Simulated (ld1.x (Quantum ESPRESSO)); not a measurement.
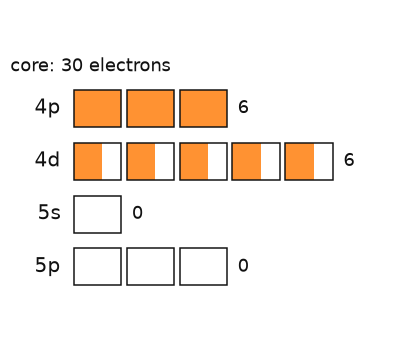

The valence shells of the reference configuration: a box for each of the 2l + 1 orbitals, shaded by the share of the shell that is filled, with the electron count at the right.

Pseudopotential generation: Rh (part 1 of 2)

- system: rhodium (Rh, Z = 45), core [Ar] 3d10 4s2, reference valence 4p6 4d6 5s0 5p0 (an ion of charge +3), valence charge 15.
- method: PAW potential, PBE, scalar-relativistic, made with ld1.x (Quantum ESPRESSO) 7.5

### Results in brief

- outcome: generated, but the overlap operator is not positive, so unusable; ld1.x warns of wrong node counts
- configuration tests: test run stopped at test 5 of 7 (negative rho), 2 before it not solved
- lowest eigenvalue of the overlap operator S in a Bessel basis (separate test): -0.63 (p channel); it is negative, so in a basis up to 400 Ry S is not positive definite
- largest excitation error among the tests solved: -22 meV (all-electron minus pseudo) for 4p6 4d8 5s0 5p0
- range over which the phases arctan(r u′/u) at the test radius agree within 0.05 rad (a looser test near the poles than one of phase shifts): s: between about -7.4 and 3.8 Ry; d: up to about 2.4 Ry; p: not judged
- hardware: 1 CPU thread, shared host
- wall time: 3.6 s

### Remarks

The s and p channels couldn't be tested for ghost states or cutoffs, since the overlap operator isn't positive definite there. ld1.x warns that it found 1 node in place of 0 for 5s. It picks states by counting nodes, so it can end on another state than the one meant. The reference test prints no difference at all for 5s, which can mean that ld1.x kept the all-electron value without solving for the state.

### Input file
```
 &input
   title='Rh', zed=45., rel=1, dft='PBE', iswitch=3,
   config='[Kr] 4d6 5s0 5p0',
   nld=3, rlderiv=2.00, eminld=-8.0, emaxld=5.0, deld=0.04
 /
 &inputp
   pseudotype=3, lpaw=.true., tm=.true., lloc=-1, rcloc=1.60,
   nlcc=.false.,
   which_augfun='BG', rmatch_augfun=1.15,
   file_pseudopw='Rh.UPF', file_wfcaegen='ae.wfc', file_wfcncgen='nc.wfc', file_beta='beta', file_chi='chi', file_wfcusgen='us.wfc'
 /
6
5S  1  0   0.00   0.00  1.50  1.85  0.0
5S  1  0   0.00   0.20  1.50  1.85  0.0
4P  2  1   6.00   0.00  1.50  1.75  0.0
5P  3  1   0.00   0.00  1.50  1.75  0.0
4D  3  2   6.00   0.00  1.10  1.72  0.0
4D  3  2   0.00   0.40  1.10  1.72  0.0
 &test
   configts(1)='4p6 4d6 5s0 5p0'
 /
```

### Input of the test run
```
 &input
   title='Rh', zed=45., rel=1, dft='PBE', iswitch=2,
   config='[Kr] 4d6 5s0 5p0'
 /
 &test
   file_pseudo='Rh.UPF', nconf=8,
   configts(1)='4p6 4d6 5s0 5p0',
   configts(2)='4p6 4d8 5s1 5p0',
   configts(3)='4p6 4d8 5s0 5p0',
   configts(4)='4p6 4d7 5s0 5p0',
   configts(5)='4p6 4d7 5s2 5p0',
   configts(6)='4p5 4d8 5s1 5p0',
   configts(7)='4p6 4d7 5s1 5p0',
   configts(8)='4p6 4d8 5s0 5p1'
 /
```

Run as:
```bash
ld1.x < Rh.in > Rh.out
```

### The program's output
```
     Program LD1 v.7.5
     --------------------------- All-electron run ----------------------------

     Rh
     scalar relativistic calculation

     atomic number is 45.00
     dft =PBE   lsd =0 sic =0 latt =0  beta=0.20 tr2=1.0E-14
     Exchange-correlation= PBE
                           (   1   4   3   4   0   0   0)
     mesh =1233 r(mesh) =  98.82371 a.u. xmin = -7.00 dx = 0.01250
     1 Ry =  13.60569312 eV, c = 137.03599908

     n l     nl                  e(Ry)          e(Ha)          e(eV)
     1 0     1S 1( 2.00)     -1696.0419      -848.0210    -23075.8260
     2 0     2S 1( 2.00)      -248.2161      -124.1081     -3377.1521
     2 1     2P 1( 6.00)      -222.7293      -111.3647     -3030.3870
     3 0     3S 1( 2.00)       -46.5795       -23.2898      -633.7465
     3 1     3P 1( 6.00)       -38.2008       -19.1004      -519.7486
     4 0     4S 1( 2.00)        -8.7124        -4.3562      -118.5378
     4 1     4P 1( 6.00)        -6.3263        -3.1631       -86.0737
     3 2     3D 1(10.00)       -24.8079       -12.4039      -337.5286
     4 2     4D 1( 6.00)        -2.9040        -1.4520       -39.5112
     5 0     5S 1( 0.00)        -2.1818        -1.0909       -29.6848
     5 1     5P 1( 0.00)        -1.6633        -0.8317       -22.6309

     final scf error:  4.0E-15 reached in  28 iterations

     Etot =   -9563.865762 Ry,   -4781.932881 Ha, -130123.022630 eV

     Ekin =    9905.272101 Ry,    4952.636050 Ha,  134768.092505 eV
     Encl =  -22973.606246 Ry,  -11486.803123 Ha, -312571.836511 eV
     Eh   =    3779.227466 Ry,    1889.613733 Ha,   51419.009140 eV
     Exc  =    -274.759083 Ry,    -137.379541 Ha,   -3738.287764 eV

     normalization and overlap integrals

     s(1S/1S) =  1.000000  <r> =   0.0326  <r2> =    0.0014  r(max) =   0.0211
     s(2S/2S) =  1.000000  <r> =   0.1419  <r2> =    0.0237  r(max) =   0.1201
     s(2P/2P) =  1.000000  <r> =   0.1237  <r2> =    0.0187  r(max) =   0.0959
     s(3S/3S) =  1.000000  <r> =   0.3906  <r2> =    0.1746  r(max) =   0.3520
     s(3P/3P) =  1.000000  <r> =   0.3904  <r2> =    0.1771  r(max) =   0.3433
     s(4S/4S) =  1.000000  <r> =   0.9727  <r2> =    1.0704  r(max) =   0.8766
     s(4P/4P) =  1.000000  <r> =   1.0641  <r2> =    1.2932  r(max) =   0.9449
     s(3D/3D) =  1.000000  <r> =   0.3703  <r2> =    0.1639  r(max) =   0.2918
     s(4D/4D) =  1.000000  <r> =   1.3683  <r2> =    2.2073  r(max) =   1.1116
     s(5S/5S) =  1.000000  <r> =   2.4602  <r2> =    6.7710  r(max) =   2.2386
     s(5P/5P) =  1.000000  <r> =   2.8593  <r2> =    9.1549  r(max) =   2.6008

     ------------------------ End of All-electron run ------------------------

     --------------------- Generating PAW atomic setup --------------------

      Generating local potential from pseudized AE potential:
      Matching radius rcloc =   1.6000

      Local pseudo, rcloc= 1.597 Estimated cut-off energy=     9.20 Ry

      Computing core charge for PAW:

       r > 0.67 : true rho core
       r < 0.67 : rho core = a sin(br)/r    a=  29.02  b=   3.94

      Integrated core pseudo-charge :   7.83
      Wfc-us  5S rcutus= 1.856  Estimated cut-off energy=    34.44 Ry
      Wfc-us  5S rcutus= 1.856  Estimated cut-off energy=    14.26 Ry
      Wfc-us  4P rcutus= 1.765  Estimated cut-off energy=    27.70 Ry
      Wfc-us  5P rcutus= 1.765  Estimated cut-off energy=    52.05 Ry
      Wfc-us  4D rcutus= 1.722  Estimated cut-off energy=    39.44 Ry
      Wfc-us  4D rcutus= 1.722  Estimated cut-off energy=    68.06 Ry

     Required augmentation: BG   radius:    1.150000
     Message from routine us2paw:
     WARNING: using Bloechl style augmentation functions is not a good idea, as analytical overlap are not implemented in pwscf: use BESSEL or GAUSS instead.
     Message from routine us2paw:
     WARNING: using Bloechl style augmentation functions is not a good idea, as analytical overlap are not implemented in pwscf: use BESSEL or GAUSS instead.
     Message from routine us2paw:
     WARNING: using Bloechl style augmentation functions is not a good idea, as analytical overlap are not implemented in pwscf: use BESSEL or GAUSS instead.
     Message from routine us2paw:
     WARNING: using Bloechl style augmentation functions is not a good idea, as analytical overlap are not implemented in pwscf: use BESSEL or GAUSS instead.
     Message from routine us2paw:
     WARNING: using Bloechl style augmentation functions is not a good idea, as analytical overlap are not implemented in pwscf: use BESSEL or GAUSS instead.
     Message from routine us2paw:
     WARNING: using Bloechl style augmentation functions is not a good idea, as analytical overlap are not implemented in pwscf: use BESSEL or GAUSS instead.
     Message from routine us2paw:
     WARNING: using Bloechl style augmentation functions is not a good idea, as analytical overlap are not implemented in pwscf: use BESSEL or GAUSS instead.
     Message from routine us2paw:
     WARNING: using Bloechl style augmentation functions is not a good idea, as analytical overlap are not implemented in pwscf: use BESSEL or GAUSS instead.
     Message from routine us2paw:
     WARNING: using Bloechl style augmentation functions is not a good idea, as analytical overlap are not implemented in pwscf: use BESSEL or GAUSS instead.
     Message from routine us2paw:
     WARNING: using Bloechl style augmentation functions is not a good idea, as analytical overlap are not implemented in pwscf: use BESSEL or GAUSS instead.
     Message from routine us2paw:
     WARNING: using Bloechl style augmentation functions is not a good idea, as analytical overlap are not implemented in pwscf: use BESSEL or GAUSS instead.
     Message from routine us2paw:
     WARNING: using Bloechl style augmentation functions is not a good idea, as analytical overlap are not implemented in pwscf: use BESSEL or GAUSS instead.
     Message from routine us2paw:
     WARNING: using Bloechl style augmentation functions is not a good idea, as analytical overlap are not implemented in pwscf: use BESSEL or GAUSS instead.
     Message from routine us2paw:
     WARNING: using Bloechl style augmentation functions is not a good idea, as analytical overlap are not implemented in pwscf: use BESSEL or GAUSS instead.
     Message from routine us2paw:
     WARNING: using Bloechl style augmentation functions is not a good idea, as analytical overlap are not implemented in pwscf: use BESSEL or GAUSS instead.
     Message from routine us2paw:
     WARNING: using Bloechl style augmentation functions is not a good idea, as analytical overlap are not implemented in pwscf: use BESSEL or GAUSS instead.
     Message from routine us2paw:
     WARNING: using Bloechl style augmentation functions is not a good idea, as analytical overlap are not implemented in pwscf: use BESSEL or GAUSS instead.
     Message from routine us2paw:
     WARNING: using Bloechl style augmentation functions is not a good idea, as analytical overlap are not implemented in pwscf: use BESSEL or GAUSS instead.
     Message from routine us2paw:
     WARNING: using Bloechl style augmentation functions is not a good idea, as analytical overlap are not implemented in pwscf: use BESSEL or GAUSS instead.
     Message from routine us2paw:
     WARNING: using Bloechl style augmentation functions is not a good idea, as analytical overlap are not implemented in pwscf: use BESSEL or GAUSS instead.
     Message from routine us2paw:
     WARNING: using Bloechl style augmentation functions is not a good idea, as analytical overlap are not implemented in pwscf: use BESSEL or GAUSS instead.
     Message from routine us2paw:
     WARNING: using Bloechl style augmentation functions is not a good idea, as analytical overlap are not implemented in pwscf: use BESSEL or GAUSS instead.
     Message from routine us2paw:
     WARNING: using Bloechl style augmentation functions is not a good idea, as analytical overlap are not implemented in pwscf: use BESSEL or GAUSS instead.
     Message from routine us2paw:
     WARNING: using Bloechl style augmentation functions is not a good idea, as analytical overlap are not implemented in pwscf: use BESSEL or GAUSS instead.
     Message from routine us2paw:
     WARNING: using Bloechl style augmentation functions is not a good idea, as analytical overlap are not implemented in pwscf: use BESSEL or GAUSS instead.
     Gaussians generated with zeta:    22.873346

     Estimated PAW energy = -410.312912 Ryd

     The PAW screened D coefficients
     6.44482     0.28245     0.00000     0.00000     0.00000     0.00000
     0.28245     0.56874     0.00000     0.00000     0.00000     0.00000
     0.00000     0.00000    -1.20638     1.84938     0.00000     0.00000
     0.00000     0.00000     1.84938     1.10065     0.00000     0.00000
     0.00000     0.00000     0.00000     0.00000    -1.00919    -0.32297
     0.00000     0.00000     0.00000     0.00000    -0.32297    -0.95765

     The PAW descreened D coefficients (US)
    -7.81354     0.63825     0.00000     0.00000     0.00000     0.00000
     0.63825     1.43089     0.00000     0.00000     0.00000     0.00000
     0.00000     0.00000     4.20952    -4.46854     0.00000     0.00000
     0.00000     0.00000    -4.46854    -7.53508     0.00000     0.00000
     0.00000     0.00000     0.00000     0.00000     3.30698    -0.63781
     0.00000     0.00000     0.00000     0.00000    -0.63781    -4.98330

     ------------------- End of pseudopotential generation -------------------

     --------------------------- All-electron run ----------------------------

     Rh
     scalar relativistic calculation

     atomic number is 45.00
     dft = SLA  PW   PBX  PBC   lsd =0 sic =0 latt =0  beta=0.20 tr2=1.0E-14
     Exchange-correlation=  SLA  PW   PBX  PBC
                           (   1   4   3   4   0   0   0)
     mesh =1233 r(mesh) =  98.82371 a.u. xmin = -7.00 dx = 0.01250
     1 Ry =  13.60569312 eV, c = 137.03599908

     n l     nl                  e(Ry)          e(Ha)          e(eV)
     1 0     1S 1( 2.00)     -1696.0419      -848.0210    -23075.8260
     2 0     2S 1( 2.00)      -248.2161      -124.1081     -3377.1521
     2 1     2P 1( 6.00)      -222.7293      -111.3647     -3030.3870
     3 0     3S 1( 2.00)       -46.5795       -23.2898      -633.7465
     3 1     3P 1( 6.00)       -38.2008       -19.1004      -519.7486
     4 0     4S 1( 2.00)        -8.7124        -4.3562      -118.5378
     4 1     4P 1( 6.00)        -6.3263        -3.1631       -86.0737
     3 2     3D 1(10.00)       -24.8079       -12.4039      -337.5286
     4 2     4D 1( 6.00)        -2.9040        -1.4520       -39.5112
     5 0     5S 1( 0.00)        -2.1818        -1.0909       -29.6848
     5 1     5P 1( 0.00)        -1.6633        -0.8317       -22.6309

     final scf error:  4.0E-15 reached in  28 iterations

     Etot =   -9563.865762 Ry,   -4781.932881 Ha, -130123.022630 eV

     Ekin =    9905.272101 Ry,    4952.636050 Ha,  134768.092505 eV
     Encl =  -22973.606246 Ry,  -11486.803123 Ha, -312571.836511 eV
     Eh   =    3779.227466 Ry,    1889.613733 Ha,   51419.009140 eV
     Exc  =    -274.759083 Ry,    -137.379541 Ha,   -3738.287764 eV

     normalization and overlap integrals

     s(1S/1S) =  1.000000  <r> =   0.0326  <r2> =    0.0014  r(max) =   0.0211
     s(2S/2S) =  1.000000  <r> =   0.1419  <r2> =    0.0237  r(max) =   0.1201
     s(2P/2P) =  1.000000  <r> =   0.1237  <r2> =    0.0187  r(max) =   0.0959
     s(3S/3S) =  1.000000  <r> =   0.3906  <r2> =    0.1746  r(max) =   0.3520
     s(3P/3P) =  1.000000  <r> =   0.3904  <r2> =    0.1771  r(max) =   0.3433
     s(4S/4S) =  1.000000  <r> =   0.9727  <r2> =    1.0704  r(max) =   0.8766
     s(4P/4P) =  1.000000  <r> =   1.0641  <r2> =    1.2932  r(max) =   0.9449
     s(3D/3D) =  1.000000  <r> =   0.3703  <r2> =    0.1639  r(max) =   0.2918
     s(4D/4D) =  1.000000  <r> =   1.3683  <r2> =    2.2073  r(max) =   1.1116
     s(5S/5S) =  1.000000  <r> =   2.4602  <r2> =    6.7710  r(max) =   2.2386
     s(5P/5P) =  1.000000  <r> =   2.8593  <r2> =    9.1549  r(max) =   2.6008
```

(Continued in part 2.)
